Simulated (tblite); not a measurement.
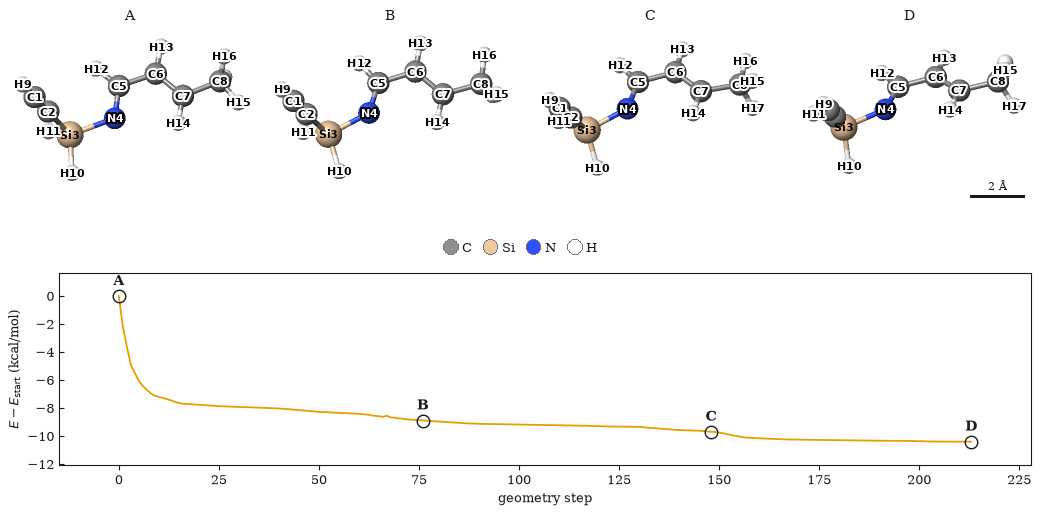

Frames of a relaxation of C$_{6}$H$_{9}$NSi, marked on the history of the run. The picture is a ball-and-stick view, seen at a tilt.

Level of theory: tblite, GFN2-xTB geometry optimisation, gas phase. 

Question: What happens along the run?

Answer: The largest move after the best rigid fit is that of H17, 1.77 Å. Largest moves by element: H 1.77 Å, C 0.84 Å, N 0.52 Å, Si 0.38 Å. Among the contacts that change: Si3–N4 1.792 → 1.713 Å, N4–C5 1.290 → 1.259 Å, C8–H17 1.116 → 1.090 Å, C8–H15 1.111 → 1.090 Å. Among the angles between lasting bonds that change: Si3–N4–C5 118.2° → 135.0°, C6–C7–C8 116.6° → 125.1°, C6–C5–H12 122.3° → 114.9°. Among other motions, groups turn about Si3–N4 by about 55°, C7–C8 by about 55°. Over 213 geometry steps the energy falls by 10.4 kcal/mol. From step 0 to 76: H17 moves most (0.77 Å), energy −8.88 kcal/mol. From step 76 to 148: H17 moves most (0.76 Å), energy −0.81 kcal/mol. From step 148 to 213: H9 moves most (0.64 Å), energy −0.70 kcal/mol.

```
step  E − E(0), kcal/mol
   0                0.00
   1               -2.18
   2               -3.60
   3               -4.91
   4               -5.50
   5               -6.05
   6               -6.43
   7               -6.70
   8               -6.95
   9               -7.11
  10               -7.19
  21               -7.78
  31               -7.93
  42               -8.07
  53               -8.31
  63               -8.51
  74               -8.84
  85               -9.06
  95               -9.14
 106               -9.20
 117               -9.26
 128               -9.32
 138               -9.52
 149               -9.70
 160              -10.15
 170              -10.25
 181              -10.29
 192              -10.32
 202              -10.37
 213              -10.39
```

The GFN2-xTB geometry optimisation behind this (17 atoms in its input) needed 1.3 s of wall time on one thread of Arm Neoverse V2, with a peak memory of 0.18 GiB. The host was shared with other jobs, which can slow a run.
